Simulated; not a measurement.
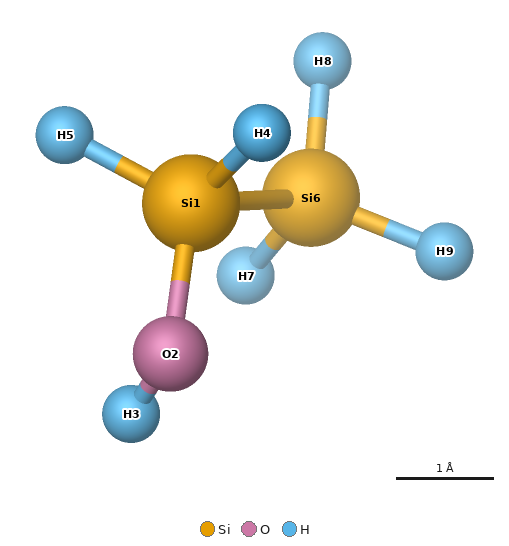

Figure 1. The starting structure (ball-and-stick view, seen at a tilt; atoms are numbered from 1 in the order of the input). Bond lengths as drawn: H–O 0.98 Å, H–Si 1.50 to 1.51 Å, O–Si 1.69 Å and Si–Si 2.35 Å.

# Molecular dynamics of Si₂H₆O (part 1 of 3)

The run: molecular dynamics of Si₂H₆O. Method and program: RKS PBE-D4/6-31G*.

It belongs to a series of runs on one base structure; here: dynamics from the start. Figures and captions count atoms from 1; the log counts them from 0 in places.

Input file
```yaml
crystal:
  periodic: [false, false, false]
  atoms:
    - { symbol: Si, position_ang: [-0.102288, 0.07931, 0.047544] }
    - { symbol: O, position_ang: [0.372436, -0.06929, 1.660014] }
    - { symbol: H, position_ang: [-0.344177, -0.336123, 2.266297] }
    - { symbol: H, position_ang: [1.163656, 0.377398, -0.694897] }
    - { symbol: H, position_ang: [-1.058227, 1.227451, -0.166614] }
    - { symbol: Si, position_ang: [-1.103063, -1.872352, -0.80994] }
    - { symbol: H, position_ang: [-2.32737, -2.23959, -0.016788] }
    - { symbol: H, position_ang: [-1.526656, -1.651614, -2.235384] }
    - { symbol: H, position_ang: [-0.166311, -3.045089, -0.769834] }
basis:
  gaussian: { orbitals: "6-31G*" }
hamiltonian:
  xc: pbe
  dispersion: d4
md:
  timestep: 0.25
  n_steps: 250
  ensemble: nve
  temperature: 700.0
  initial_velocities: maxwell_boltzmann
  seed: 101764
  masses: [{ species: H, mass: 10.0 }]
```

Hardware: 1 thread of Arm Neoverse V2, 24 GiB of memory available, shared host.

Launch command:
```bash
dft run input.yaml --threads 1 --pin off --max-ram 2048MiB --backend cpu --events-out ev --progress --plain --runs-dir out
```

What the program printed
```
Engine: dft, aarch64-unknown-linux-gnu
Functional definition: PBE
  parameter kappa = 0.804
  parameter beta = 0.06672455060314922
  exchange = pbe_x(kappa = kappa, mu = beta*pi^2/3)
  correlation = pbe_c(beta = beta)
819 factors; their error is unknown
mean field evaluation 1: about -17883.7935 eV, gradient 5.2e1 eV
mean field evaluation 2: about -17853.6819 eV, gradient 1.3e2 eV
mean field evaluation 4: about -17888.7535 eV, gradient 4.4e0 eV
mean field evaluation 8: about -17888.8219 eV, gradient 5.3e-2 eV
mean field evaluation 16: about -17888.7478 eV, gradient 6.4e-5 eV
mean field -17888.74776824 eV, -657.3993550542 hartree, gradient 6.4e-5 eV, S^2 0.000000; 0 other end points of the search recorded, 0 dependent functions left out
the calculation of the forces begins
reference -17888.74780584 eV, -657.3993564360 hartree; 21, 21 occupied and 44, 44 virtual orbitals, 819 factors
md step     0: t =     0.00 fs  T =   700.0 K  F+E_penalty+E_count = -17888.90623847 eV  E_kin = 0.633374 eV  conserved = -17888.27286448 eV  (23 SCF iters)
these checks for a lower state are left out or cut short: starts, cluster_reference, orbital_swaps, neighbouring_geometries, increment
819 factors; their error is unknown
mean field -17888.74734401 eV, -657.3993394639 hartree, gradient 5.2e-6 eV, S^2 0.000000; 0 other end points of the search recorded, 0 dependent functions left out
the calculation of the forces begins
reference -17888.74738161 eV, -657.3993408457 hartree; 21, 21 occupied and 44, 44 virtual orbitals, 819 factors
md step     1: t =     0.25 fs  T =   699.5 K  F+E_penalty+E_count = -17888.90580277 eV  E_kin = 0.632940 eV  conserved = -17888.27286321 eV  (21 SCF iters)
[... from here on the SCF iterations and repeated set-up lines of each step are left out, up to the last step ...]
md step     2: t =     0.50 fs  T =   698.0 K  F+E_penalty+E_count = -17888.90443455 eV  E_kin = 0.631573 eV  conserved = -17888.27286145 eV  (21 SCF iters)
md step     3: t =     0.75 fs  T =   695.5 K  F+E_penalty+E_count = -17888.90215726 eV  E_kin = 0.629298 eV  conserved = -17888.27285934 eV  (21 SCF iters)
md step     4: t =     1.00 fs  T =   692.0 K  F+E_penalty+E_count = -17888.89900000 eV  E_kin = 0.626143 eV  conserved = -17888.27285689 eV  (21 SCF iters)
md step     5: t =     1.25 fs  T =   687.6 K  F+E_penalty+E_count = -17888.89499724 eV  E_kin = 0.622143 eV  conserved = -17888.27285414 eV  (21 SCF iters)
md step     6: t =     1.50 fs  T =   682.3 K  F+E_penalty+E_count = -17888.89018841 eV  E_kin = 0.617337 eV  conserved = -17888.27285112 eV  (21 SCF iters)
md step     7: t =     1.75 fs  T =   676.1 K  F+E_penalty+E_count = -17888.88461738 eV  E_kin = 0.611770 eV  conserved = -17888.27284786 eV  (21 SCF iters)
md step     8: t =     2.00 fs  T =   669.2 K  F+E_penalty+E_count = -17888.87833195 eV  E_kin = 0.605488 eV  conserved = -17888.27284437 eV  (21 SCF iters)
md step     9: t =     2.25 fs  T =   661.5 K  F+E_penalty+E_count = -17888.87138335 eV  E_kin = 0.598543 eV  conserved = -17888.27284078 eV  (21 SCF iters)
md step    10: t =     2.50 fs  T =   653.2 K  F+E_penalty+E_count = -17888.86382538 eV  E_kin = 0.590988 eV  conserved = -17888.27283703 eV  (21 SCF iters)
md step    11: t =     2.75 fs  T =   644.2 K  F+E_penalty+E_count = -17888.85571387 eV  E_kin = 0.582881 eV  conserved = -17888.27283292 eV  (21 SCF iters)
md step    12: t =     3.00 fs  T =   634.7 K  F+E_penalty+E_count = -17888.84710688 eV  E_kin = 0.574278 eV  conserved = -17888.27282901 eV  (21 SCF iters)
md step    13: t =     3.25 fs  T =   624.7 K  F+E_penalty+E_count = -17888.83806266 eV  E_kin = 0.565237 eV  conserved = -17888.27282519 eV  (21 SCF iters)
md step    14: t =     3.50 fs  T =   614.3 K  F+E_penalty+E_count = -17888.82863971 eV  E_kin = 0.555818 eV  conserved = -17888.27282131 eV  (21 SCF iters)
md step    15: t =     3.75 fs  T =   603.5 K  F+E_penalty+E_count = -17888.81889649 eV  E_kin = 0.546079 eV  conserved = -17888.27281752 eV  (21 SCF iters)
md step    16: t =     4.00 fs  T =   592.5 K  F+E_penalty+E_count = -17888.80889028 eV  E_kin = 0.536077 eV  conserved = -17888.27281368 eV  (21 SCF iters)
md step    17: t =     4.25 fs  T =   581.2 K  F+E_penalty+E_count = -17888.79867726 eV  E_kin = 0.525867 eV  conserved = -17888.27280993 eV  (21 SCF iters)
md step    18: t =     4.50 fs  T =   569.7 K  F+E_penalty+E_count = -17888.78831186 eV  E_kin = 0.515505 eV  conserved = -17888.27280655 eV  (21 SCF iters)
md step    19: t =     4.75 fs  T =   558.2 K  F+E_penalty+E_count = -17888.77784576 eV  E_kin = 0.505042 eV  conserved = -17888.27280333 eV  (21 SCF iters)
md step    20: t =     5.00 fs  T =   546.5 K  F+E_penalty+E_count = -17888.76732833 eV  E_kin = 0.494528 eV  conserved = -17888.27280032 eV  (21 SCF iters)
md step    21: t =     5.25 fs  T =   534.9 K  F+E_penalty+E_count = -17888.75680606 eV  E_kin = 0.484009 eV  conserved = -17888.27279752 eV  (25 SCF iters)
md step    22: t =     5.50 fs  T =   523.3 K  F+E_penalty+E_count = -17888.74632224 eV  E_kin = 0.473527 eV  conserved = -17888.27279476 eV  (21 SCF iters)
md step    23: t =     5.75 fs  T =   511.8 K  F+E_penalty+E_count = -17888.73591755 eV  E_kin = 0.463125 eV  conserved = -17888.27279238 eV  (21 SCF iters)
md step    24: t =     6.00 fs  T =   500.5 K  F+E_penalty+E_count = -17888.72562889 eV  E_kin = 0.452839 eV  conserved = -17888.27279011 eV  (21 SCF iters)
md step    25: t =     6.25 fs  T =   489.3 K  F+E_penalty+E_count = -17888.71549031 eV  E_kin = 0.442702 eV  conserved = -17888.27278794 eV  (21 SCF iters)
md step    26: t =     6.50 fs  T =   478.3 K  F+E_penalty+E_count = -17888.70553325 eV  E_kin = 0.432747 eV  conserved = -17888.27278628 eV  (21 SCF iters)
md step    27: t =     6.75 fs  T =   467.5 K  F+E_penalty+E_count = -17888.69578536 eV  E_kin = 0.423001 eV  conserved = -17888.27278468 eV  (21 SCF iters)
md step    28: t =     7.00 fs  T =   457.0 K  F+E_penalty+E_count = -17888.68627203 eV  E_kin = 0.413489 eV  conserved = -17888.27278309 eV  (21 SCF iters)
md step    29: t =     7.25 fs  T =   446.8 K  F+E_penalty+E_count = -17888.67701650 eV  E_kin = 0.404235 eV  conserved = -17888.27278181 eV  (21 SCF iters)
md step    30: t =     7.50 fs  T =   436.8 K  F+E_penalty+E_count = -17888.66803931 eV  E_kin = 0.395259 eV  conserved = -17888.27278067 eV  (21 SCF iters)
md step    31: t =     7.75 fs  T =   427.2 K  F+E_penalty+E_count = -17888.65935917 eV  E_kin = 0.386580 eV  conserved = -17888.27277963 eV  (21 SCF iters)
md step    32: t =     8.00 fs  T =   418.0 K  F+E_penalty+E_count = -17888.65099302 eV  E_kin = 0.378214 eV  conserved = -17888.27277866 eV  (21 SCF iters)
md step    33: t =     8.25 fs  T =   409.1 K  F+E_penalty+E_count = -17888.64295649 eV  E_kin = 0.370179 eV  conserved = -17888.27277785 eV  (21 SCF iters)
md step    34: t =     8.50 fs  T =   400.6 K  F+E_penalty+E_count = -17888.63526364 eV  E_kin = 0.362487 eV  conserved = -17888.27277700 eV  (21 SCF iters)
md step    35: t =     8.75 fs  T =   392.5 K  F+E_penalty+E_count = -17888.62792786 eV  E_kin = 0.355152 eV  conserved = -17888.27277627 eV  (21 SCF iters)
md step    36: t =     9.00 fs  T =   384.8 K  F+E_penalty+E_count = -17888.62096139 eV  E_kin = 0.348186 eV  conserved = -17888.27277559 eV  (21 SCF iters)
md step    37: t =     9.25 fs  T =   377.5 K  F+E_penalty+E_count = -17888.61437583 eV  E_kin = 0.341601 eV  conserved = -17888.27277496 eV  (21 SCF iters)
md step    38: t =     9.50 fs  T =   370.7 K  F+E_penalty+E_count = -17888.60818203 eV  E_kin = 0.335408 eV  conserved = -17888.27277428 eV  (21 SCF iters)
md step    39: t =     9.75 fs  T =   364.3 K  F+E_penalty+E_count = -17888.60239049 eV  E_kin = 0.329617 eV  conserved = -17888.27277371 eV  (21 SCF iters)
md step    40: t =    10.00 fs  T =   358.3 K  F+E_penalty+E_count = -17888.59701094 eV  E_kin = 0.324238 eV  conserved = -17888.27277319 eV  (21 SCF iters)
md step    41: t =    10.25 fs  T =   352.9 K  F+E_penalty+E_count = -17888.59205257 eV  E_kin = 0.319280 eV  conserved = -17888.27277270 eV  (21 SCF iters)
md step    42: t =    10.50 fs  T =   347.9 K  F+E_penalty+E_count = -17888.58752397 eV  E_kin = 0.314752 eV  conserved = -17888.27277225 eV  (21 SCF iters)
md step    43: t =    10.75 fs  T =   343.3 K  F+E_penalty+E_count = -17888.58343281 eV  E_kin = 0.310661 eV  conserved = -17888.27277164 eV  (21 SCF iters)
md step    44: t =    11.00 fs  T =   339.3 K  F+E_penalty+E_count = -17888.57978659 eV  E_kin = 0.307015 eV  conserved = -17888.27277129 eV  (21 SCF iters)
md step    45: t =    11.25 fs  T =   335.8 K  F+E_penalty+E_count = -17888.57659125 eV  E_kin = 0.303820 eV  conserved = -17888.27277101 eV  (25 SCF iters)
md step    46: t =    11.50 fs  T =   332.8 K  F+E_penalty+E_count = -17888.57385189 eV  E_kin = 0.301081 eV  conserved = -17888.27277080 eV  (21 SCF iters)
md step    47: t =    11.75 fs  T =   330.2 K  F+E_penalty+E_count = -17888.57157243 eV  E_kin = 0.298802 eV  conserved = -17888.27277068 eV  (21 SCF iters)
md step    48: t =    12.00 fs  T =   328.2 K  F+E_penalty+E_count = -17888.56975546 eV  E_kin = 0.296985 eV  conserved = -17888.27277064 eV  (21 SCF iters)
md step    49: t =    12.25 fs  T =   326.7 K  F+E_penalty+E_count = -17888.56840209 eV  E_kin = 0.295631 eV  conserved = -17888.27277070 eV  (21 SCF iters)
md step    50: t =    12.50 fs  T =   325.7 K  F+E_penalty+E_count = -17888.56751184 eV  E_kin = 0.294741 eV  conserved = -17888.27277086 eV  (21 SCF iters)
md step    51: t =    12.75 fs  T =   325.3 K  F+E_penalty+E_count = -17888.56708253 eV  E_kin = 0.294311 eV  conserved = -17888.27277114 eV  (21 SCF iters)
md step    52: t =    13.00 fs  T =   325.3 K  F+E_penalty+E_count = -17888.56711015 eV  E_kin = 0.294339 eV  conserved = -17888.27277153 eV  (21 SCF iters)
md step    53: t =    13.25 fs  T =   325.8 K  F+E_penalty+E_count = -17888.56758880 eV  E_kin = 0.294817 eV  conserved = -17888.27277204 eV  (21 SCF iters)
md step    54: t =    13.50 fs  T =   326.8 K  F+E_penalty+E_count = -17888.56851061 eV  E_kin = 0.295738 eV  conserved = -17888.27277268 eV  (21 SCF iters)
md step    55: t =    13.75 fs  T =   328.3 K  F+E_penalty+E_count = -17888.56986569 eV  E_kin = 0.297092 eV  conserved = -17888.27277343 eV  (21 SCF iters)
md step    56: t =    14.00 fs  T =   330.3 K  F+E_penalty+E_count = -17888.57164220 eV  E_kin = 0.298868 eV  conserved = -17888.27277436 eV  (21 SCF iters)
md step    57: t =    14.25 fs  T =   332.7 K  F+E_penalty+E_count = -17888.57382609 eV  E_kin = 0.301051 eV  conserved = -17888.27277536 eV  (21 SCF iters)
md step    58: t =    14.50 fs  T =   335.6 K  F+E_penalty+E_count = -17888.57640148 eV  E_kin = 0.303625 eV  conserved = -17888.27277648 eV  (21 SCF iters)
md step    59: t =    14.75 fs  T =   338.8 K  F+E_penalty+E_count = -17888.57935047 eV  E_kin = 0.306573 eV  conserved = -17888.27277772 eV  (21 SCF iters)
md step    60: t =    15.00 fs  T =   342.5 K  F+E_penalty+E_count = -17888.58265323 eV  E_kin = 0.309874 eV  conserved = -17888.27277906 eV  (21 SCF iters)
md step    61: t =    15.25 fs  T =   346.5 K  F+E_penalty+E_count = -17888.58628819 eV  E_kin = 0.313508 eV  conserved = -17888.27278054 eV  (21 SCF iters)
md step    62: t =    15.50 fs  T =   350.8 K  F+E_penalty+E_count = -17888.59023193 eV  E_kin = 0.317450 eV  conserved = -17888.27278209 eV  (21 SCF iters)
md step    63: t =    15.75 fs  T =   355.5 K  F+E_penalty+E_count = -17888.59446006 eV  E_kin = 0.321676 eV  conserved = -17888.27278424 eV  (21 SCF iters)
md step    64: t =    16.00 fs  T =   360.5 K  F+E_penalty+E_count = -17888.59894514 eV  E_kin = 0.326159 eV  conserved = -17888.27278595 eV  (21 SCF iters)
md step    65: t =    16.25 fs  T =   365.7 K  F+E_penalty+E_count = -17888.60365992 eV  E_kin = 0.330872 eV  conserved = -17888.27278774 eV  (21 SCF iters)
md step    66: t =    16.50 fs  T =   371.1 K  F+E_penalty+E_count = -17888.60857549 eV  E_kin = 0.335786 eV  conserved = -17888.27278958 eV  (21 SCF iters)
md step    67: t =    16.75 fs  T =   376.7 K  F+E_penalty+E_count = -17888.61366190 eV  E_kin = 0.340870 eV  conserved = -17888.27279149 eV  (21 SCF iters)
md step    68: t =    17.00 fs  T =   382.5 K  F+E_penalty+E_count = -17888.61888838 eV  E_kin = 0.346095 eV  conserved = -17888.27279347 eV  (21 SCF iters)
md step    69: t =    17.25 fs  T =   388.4 K  F+E_penalty+E_count = -17888.62422340 eV  E_kin = 0.351428 eV  conserved = -17888.27279548 eV  (25 SCF iters)
md step    70: t =    17.50 fs  T =   394.4 K  F+E_penalty+E_count = -17888.62963495 eV  E_kin = 0.356837 eV  conserved = -17888.27279746 eV  (21 SCF iters)
md step    71: t =    17.75 fs  T =   400.4 K  F+E_penalty+E_count = -17888.63509092 eV  E_kin = 0.362291 eV  conserved = -17888.27279962 eV  (21 SCF iters)
md step    72: t =    18.00 fs  T =   406.4 K  F+E_penalty+E_count = -17888.64055849 eV  E_kin = 0.367757 eV  conserved = -17888.27280157 eV  (21 SCF iters)
md step    73: t =    18.25 fs  T =   412.5 K  F+E_penalty+E_count = -17888.64600549 eV  E_kin = 0.373202 eV  conserved = -17888.27280356 eV  (21 SCF iters)
md step    74: t =    18.50 fs  T =   418.4 K  F+E_penalty+E_count = -17888.65139991 eV  E_kin = 0.378594 eV  conserved = -17888.27280572 eV  (21 SCF iters)
md step    75: t =    18.75 fs  T =   424.3 K  F+E_penalty+E_count = -17888.65670955 eV  E_kin = 0.383902 eV  conserved = -17888.27280764 eV  (21 SCF iters)
md step    76: t =    19.00 fs  T =   430.0 K  F+E_penalty+E_count = -17888.66190347 eV  E_kin = 0.389094 eV  conserved = -17888.27280962 eV  (21 SCF iters)
md step    77: t =    19.25 fs  T =   435.6 K  F+E_penalty+E_count = -17888.66695109 eV  E_kin = 0.394140 eV  conserved = -17888.27281148 eV  (21 SCF iters)
md step    78: t =    19.50 fs  T =   441.0 K  F+E_penalty+E_count = -17888.67182289 eV  E_kin = 0.399010 eV  conserved = -17888.27281328 eV  (21 SCF iters)
md step    79: t =    19.75 fs  T =   446.1 K  F+E_penalty+E_count = -17888.67649003 eV  E_kin = 0.403675 eV  conserved = -17888.27281459 eV  (21 SCF iters)
md step    80: t =    20.00 fs  T =   451.0 K  F+E_penalty+E_count = -17888.68092608 eV  E_kin = 0.408110 eV  conserved = -17888.27281620 eV  (21 SCF iters)
md step    81: t =    20.25 fs  T =   455.7 K  F+E_penalty+E_count = -17888.68510481 eV  E_kin = 0.412287 eV  conserved = -17888.27281772 eV  (21 SCF iters)
md step    82: t =    20.50 fs  T =   460.0 K  F+E_penalty+E_count = -17888.68900189 eV  E_kin = 0.416183 eV  conserved = -17888.27281915 eV  (21 SCF iters)
md step    83: t =    20.75 fs  T =   463.9 K  F+E_penalty+E_count = -17888.69259464 eV  E_kin = 0.419774 eV  conserved = -17888.27282048 eV  (21 SCF iters)
md step    84: t =    21.00 fs  T =   467.5 K  F+E_penalty+E_count = -17888.69586251 eV  E_kin = 0.423040 eV  conserved = -17888.27282207 eV  (21 SCF iters)
md step    85: t =    21.25 fs  T =   470.8 K  F+E_penalty+E_count = -17888.69878581 eV  E_kin = 0.425962 eV  conserved = -17888.27282332 eV  (21 SCF iters)
md step    86: t =    21.50 fs  T =   473.6 K  F+E_penalty+E_count = -17888.70134748 eV  E_kin = 0.428523 eV  conserved = -17888.27282430 eV  (21 SCF iters)
md step    87: t =    21.75 fs  T =   476.0 K  F+E_penalty+E_count = -17888.70353276 eV  E_kin = 0.430707 eV  conserved = -17888.27282544 eV  (21 SCF iters)
md step    88: t =    22.00 fs  T =   478.0 K  F+E_penalty+E_count = -17888.70532772 eV  E_kin = 0.432502 eV  conserved = -17888.27282591 eV  (21 SCF iters)
md step    89: t =    22.25 fs  T =   479.5 K  F+E_penalty+E_count = -17888.70672214 eV  E_kin = 0.433896 eV  conserved = -17888.27282653 eV  (21 SCF iters)
md step    90: t =    22.50 fs  T =   480.6 K  F+E_penalty+E_count = -17888.70770678 eV  E_kin = 0.434880 eV  conserved = -17888.27282703 eV  (21 SCF iters)
md step    91: t =    22.75 fs  T =   481.3 K  F+E_penalty+E_count = -17888.70827475 eV  E_kin = 0.435447 eV  conserved = -17888.27282741 eV  (21 SCF iters)
md step    92: t =    23.00 fs  T =   481.4 K  F+E_penalty+E_count = -17888.70842125 eV  E_kin = 0.435594 eV  conserved = -17888.27282767 eV  (21 SCF iters)
md step    93: t =    23.25 fs  T =   481.1 K  F+E_penalty+E_count = -17888.70814348 eV  E_kin = 0.435316 eV  conserved = -17888.27282781 eV  (26 SCF iters)
md step    94: t =    23.50 fs  T =   480.3 K  F+E_penalty+E_count = -17888.70744101 eV  E_kin = 0.434613 eV  conserved = -17888.27282821 eV  (21 SCF iters)
md step    95: t =    23.75 fs  T =   479.1 K  F+E_penalty+E_count = -17888.70631421 eV  E_kin = 0.433486 eV  conserved = -17888.27282812 eV  (21 SCF iters)
md step    96: t =    24.00 fs  T =   477.4 K  F+E_penalty+E_count = -17888.70476642 eV  E_kin = 0.431938 eV  conserved = -17888.27282794 eV  (21 SCF iters)
md step    97: t =    24.25 fs  T =   475.2 K  F+E_penalty+E_count = -17888.70280235 eV  E_kin = 0.429975 eV  conserved = -17888.27282767 eV  (21 SCF iters)
md step    98: t =    24.50 fs  T =   472.6 K  F+E_penalty+E_count = -17888.70042846 eV  E_kin = 0.427601 eV  conserved = -17888.27282735 eV  (20 SCF iters)
md step    99: t =    24.75 fs  T =   469.5 K  F+E_penalty+E_count = -17888.69765266 eV  E_kin = 0.424826 eV  conserved = -17888.27282689 eV  (21 SCF iters)
md step   100: t =    25.00 fs  T =   466.0 K  F+E_penalty+E_count = -17888.69448415 eV  E_kin = 0.421658 eV  conserved = -17888.27282598 eV  (21 SCF iters)
md step   101: t =    25.25 fs  T =   462.1 K  F+E_penalty+E_count = -17888.69093466 eV  E_kin = 0.418109 eV  conserved = -17888.27282536 eV  (21 SCF iters)
md step   102: t =    25.50 fs  T =   457.8 K  F+E_penalty+E_count = -17888.68701614 eV  E_kin = 0.414191 eV  conserved = -17888.27282466 eV  (21 SCF iters)
md step   103: t =    25.75 fs  T =   453.0 K  F+E_penalty+E_count = -17888.68274223 eV  E_kin = 0.409918 eV  conserved = -17888.27282389 eV  (21 SCF iters)
md step   104: t =    26.00 fs  T =   447.9 K  F+E_penalty+E_count = -17888.67812781 eV  E_kin = 0.405305 eV  conserved = -17888.27282305 eV  (21 SCF iters)
md step   105: t =    26.25 fs  T =   442.5 K  F+E_penalty+E_count = -17888.67318900 eV  E_kin = 0.400367 eV  conserved = -17888.27282216 eV  (21 SCF iters)
```

Run time: the PBE-D4/6-31G* dynamics run behind this (9 atoms in its input) needed 7.5 min on one thread of Arm Neoverse V2. The machine was shared, so the time is rough. The program was a development build.
